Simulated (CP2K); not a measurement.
# GeHF3 (SMILES [F][GeH]([F])[F]): PBE/TZV2P-MOLOPT-PBE-GTH (core potential)

Aim: the energy change on altering one bond length of GeHF3 at PBE/TZV2P-MOLOPT-PBE-GTH (core potential), from 2 runs. 

Program for the calculation: CP2K 2026.2.

## (1) The system as given

GeHF3 has 5 atoms, charge 0, and is taken as a singlet. SMILES: `[F][GeH]([F])[F]`. The coordinates come from a PBE0-D4/def2-TZVP relaxation.

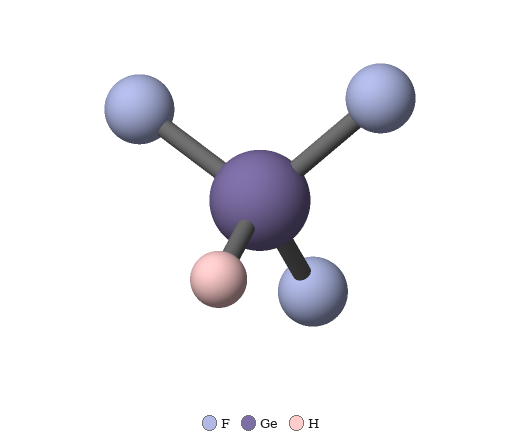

Viewed from a chosen angle; fluorine light blue, germanium purple, hydrogen pink.

## (2) A single-point energy at PBE/TZV2P-MOLOPT-PBE-GTH (core potential)

Contents of molecule.xyz:

```xyz
5

F     -0.249800    -0.734100     1.483000
Ge     0.095600    -0.008700    -0.023300
F     -0.673100     1.515700    -0.011300
F     -0.708100    -0.944000    -1.204000
H      1.585200     0.097300    -0.285700
```

Contents of molecule.inp:

```
&GLOBAL
    PROJECT_NAME molecule
    RUN_TYPE ENERGY
    PRINT_LEVEL MEDIUM
&END
&FORCE_EVAL
    METHOD QS
    &DFT
        BASIS_SET_FILE_NAME BASIS_MOLOPT_UZH
        POTENTIAL_FILE_NAME POTENTIAL_UZH
        &QS
            METHOD GPW
            EPS_DEFAULT 1.0E-10
        &END
        &MGRID
            CUTOFF 400
            REL_CUTOFF 50
            NGRIDS 4
        &END
        &POISSON
            PERIODIC NONE
            POISSON_SOLVER WAVELET
        &END
        &SCF
            SCF_GUESS ATOMIC
            EPS_SCF 1.0E-06
            MAX_SCF 50
            &OT
                MINIMIZER DIIS
                PRECONDITIONER FULL_ALL
            &END
            &OUTER_SCF
                EPS_SCF 1.0E-06
                MAX_SCF 10
            &END
        &END
        &XC
            &XC_FUNCTIONAL PBE
            &END
        &END
        &PRINT
            &MOMENTS
                PERIODIC F
                REFERENCE COM
                MAX_MOMENT 1
            &END
            &MO_CUBES
                NLUMO 3
                NHOMO -1
                WRITE_CUBE F
            &END
            &HIRSHFELD OFF
            &END
        &END
    &END
    &SUBSYS
        &CELL
            ABC 12.7 12.7 12.7
            PERIODIC NONE
        &END
        &TOPOLOGY
            COORD_FILE_NAME molecule.xyz
            COORD_FILE_FORMAT XYZ
            &CENTER_COORDINATES
            &END
        &END
        &KIND F
            BASIS_SET TZV2P-MOLOPT-PBE-GTH-q7
            POTENTIAL GTH-PBE-q7
        &END
        &KIND Ge
            BASIS_SET TZV2P-MOLOPT-PBE-GTH-q4
            POTENTIAL GTH-PBE-q4
        &END
        &KIND H
            BASIS_SET TZV2P-MOLOPT-PBE-GTH-q1
            POTENTIAL GTH-PBE-q1
        &END
    &END
&END
```

Started as:

```
$ OMP_NUM_THREADS=1 cp2k.psmp molecule.inp > molecule.out
```

Log:

```text
CP2K| version string:                                       CP2K version 2026.2
[...]
 GLOBAL| Method name                                                        CP2K
[...]
 GLOBAL| Run type                                                         ENERGY
[...]
 DFT| Spin restricted Kohn-Sham (RKS) calculation                            RKS
 DFT| Multiplicity                                                             1
[...]
 DFT| Charge                                                                   0
[...]
 FUNCTIONAL| PBE:
 QS| Method:                                                                 GPW
[...]
 QS| Density cutoff [a.u.]:                                                200.0
[...]
 QS| Relative density cutoff [a.u.]:                                        25.0
[...]
                             - Atoms:                                          5
[...]
                             - Spherical basis functions:                    130
[...]
 Number of electrons:                                                         26
[...]
     1 OT DIIS     0.15E+00   13.4     0.22455242       -74.0759889148 -7.41E+01
[...]
     6 OT DIIS     0.15E+00    9.3     0.00000010       -77.3197405480 -8.67E-11
  *** SCF run converged in     6 steps ***
[...]
  Overlap energy of the core charge distribution:               0.00000168714457
  Self energy of the core charge distribution:               -202.81765002780239
  Core Hamiltonian energy:                                     56.79837518315853
  Hartree energy:                                              84.23640980365531
  Exchange-correlation energy:                                -15.53687719417475
  Total energy:                                               -77.31974054801874
[...]
                     Mulliken Population Analysis
 #  Atom  Element  Kind  Atomic population                           Net charge
       1     F        1          7.452818                             -0.452818
       2     Ge       2          2.520523                              1.479477
       3     F        1          7.452615                             -0.452615
       4     F        1          7.452878                             -0.452878
       5     H        3          1.121166                             -0.121166
 # Total charge                             26.000000                 -0.000000
[...]
  Dipole moment [Debye]
    X=  0.2416604E+01 Y=  0.1706892E+00 Z= -0.4261812E+00  Total=      2.4598249
[...]
 WARNING : did not converge in ot_eigensolver
 number of iterations          299  exceeded maximum
 current gradient / target gradient   5.9670635268550786E-005  /    1.0000000000000001E-005
[...]
 HOMO - LUMO gap [eV] :    7.834780
 ENERGY| Total FORCE_EVAL ( QS ) energy [hartree]            -77.319740548018743
[...]
```

Wall time 8.9 min (1 thread of Intel Xeon Platinum 8175M at 2.50GHz (Skylake/Cascade Lake), shared host); peak memory 1.4 GiB.

## (3) The distorted shape at the same level

Contents of run.inp:

```
&GLOBAL
  PROJECT run
  RUN_TYPE ENERGY
  PRINT_LEVEL MEDIUM
&END GLOBAL

&FORCE_EVAL
  METHOD QUICKSTEP
  &DFT
    BASIS_SET_FILE_NAME BASIS_MOLOPT_UZH
    POTENTIAL_FILE_NAME POTENTIAL_UZH
    &QS
      METHOD GPW
      EPS_DEFAULT 1.0E-10
    &END QS
    ! plane-wave cutoff in Ry
    &MGRID
      CUTOFF 400
      REL_CUTOFF 50
      NGRIDS 4
    &END MGRID
    &POISSON
      PERIODIC NONE
      POISSON_SOLVER WAVELET
    &END POISSON
    ! SCF settings
    &SCF
      SCF_GUESS ATOMIC
      EPS_SCF 1.0E-06
      MAX_SCF 30
      &OT
        MINIMIZER CG
        PRECONDITIONER FULL_ALL
      &END OT
      &OUTER_SCF
        EPS_SCF 1.0E-06
        MAX_SCF 10
      &END OUTER_SCF
    &END SCF
    ! functional
    &XC
      &XC_FUNCTIONAL PBE
      &END XC_FUNCTIONAL
    &END XC
    ! extra output
    &PRINT
      &MOMENTS
        PERIODIC F
        REFERENCE COM
        MAX_MOMENT 1
      &END MOMENTS
      &MO_CUBES
        NLUMO 3
        NHOMO -1
        WRITE_CUBE F
      &END MO_CUBES
      &HIRSHFELD OFF
      &END HIRSHFELD
    &END PRINT
  &END DFT
  ! structure
  &SUBSYS
    ! vacuum box
    &CELL
      ABC 13.4 13.4 13.4
      PERIODIC NONE
    &END CELL
    &COORD
      F     -0.422508    -1.096816     2.236183
      Ge     0.095600    -0.008700    -0.023300
      F     -0.673100     1.515700    -0.011300
      F     -0.708100    -0.944000    -1.204000
      H      1.585200     0.097300    -0.285700
    &END COORD
    &TOPOLOGY
      &CENTER_COORDINATES
      &END CENTER_COORDINATES
    &END TOPOLOGY
    &KIND F
      BASIS_SET TZV2P-MOLOPT-PBE-GTH-q7
      POTENTIAL GTH-PBE-q7
    &END KIND
    &KIND Ge
      BASIS_SET TZV2P-MOLOPT-PBE-GTH-q4
      POTENTIAL GTH-PBE-q4
    &END KIND
    &KIND H
      BASIS_SET TZV2P-MOLOPT-PBE-GTH-q1
      POTENTIAL GTH-PBE-q1
    &END KIND
  &END SUBSYS
&END FORCE_EVAL
```

Started as:

```
$ OMP_NUM_THREADS=1 cp2k.psmp -i run.inp > run.out 2>&1
```

Log, shortened:

```text
CP2K| version string:                                       CP2K version 2026.2
[...]
 GLOBAL| Method name                                                        CP2K
[...]
 GLOBAL| Run type                                                         ENERGY
[...]
 DFT| Spin restricted Kohn-Sham (RKS) calculation                            RKS
 DFT| Multiplicity                                                             1
[...]
 DFT| Charge                                                                   0
[...]
 FUNCTIONAL| PBE:
 QS| Method:                                                                 GPW
[...]
 QS| Density cutoff [a.u.]:                                                200.0
[...]
 QS| Relative density cutoff [a.u.]:                                        25.0
[...]
                             - Atoms:                                          5
[...]
                             - Spherical basis functions:                    130
[...]
 Number of electrons:                                                         26
[...]
     1 OT CG       0.15E+00   13.2     0.21162313       -74.7659921279 -7.48E+01
[...]
     4 OT CG       0.65E-01   12.1     0.00000091       -77.2194235134 -2.25E-10
  *** SCF run converged in     4 steps ***
[...]
  Overlap energy of the core charge distribution:               0.00000143532530
  Self energy of the core charge distribution:               -202.81765002780239
  Core Hamiltonian energy:                                     56.37445338589128
  Hartree energy:                                              84.60595735011658
  Exchange-correlation energy:                                -15.38218565692854
  Total energy:                                               -77.21942351339777
[...]
                     Mulliken Population Analysis
 #  Atom  Element  Kind  Atomic population                           Net charge
       1     F        1          7.516672                             -0.516672
       2     Ge       2          2.538955                              1.461045
       3     F        1          7.426915                             -0.426915
       4     F        1          7.427568                             -0.427568
[...]
  Dipole moment [Debye]
    X=  0.3020430E+01 Y=  0.1574834E+01 Z= -0.3337343E+01  Total=      4.7687480
[...]
 HOMO - LUMO gap [eV] :    2.134005
 ENERGY| Total FORCE_EVAL ( QS ) energy [hartree]            -77.219423513397771
[...]
```

Wall time 11 min (1 thread of Intel Xeon Platinum 8175M at 2.50GHz (Skylake/Cascade Lake), shared host); peak memory 1.5 GiB.

## (4) Summary of results

At PBE/TZV2P-MOLOPT-PBE-GTH (core potential):

| quantity | value |
| --- | --- |
| first shape: total energy | -77.31974 Eh |
| first shape: dipole moment | 2.46 D |
| first shape: HOMO energy | -9.67 eV |
| first shape: LUMO energy | -1.84 eV |
| first shape: HOMO–LUMO gap | 7.83 eV |
| distorted shape: total energy | -77.21942 Eh |
| distorted shape: dipole moment | 4.77 D |
| distorted shape: HOMO energy | -7.37 eV |
| distorted shape: LUMO energy | -5.24 eV |
| distorted shape: HOMO–LUMO gap | 2.13 eV |
| energy change with the F1–Ge2 bond stretched from 1.707 to 2.561 Å | 2.730 eV |

What this shows: With the F1–Ge2 bond stretched from 1.707 to 2.561 Å the energy rises by 2.73 eV (263 kJ/mol). The first shape isn't relaxed at this level, so the change isn't measured from a minimum. A restricted reference can't describe the breaking bond well at this length.
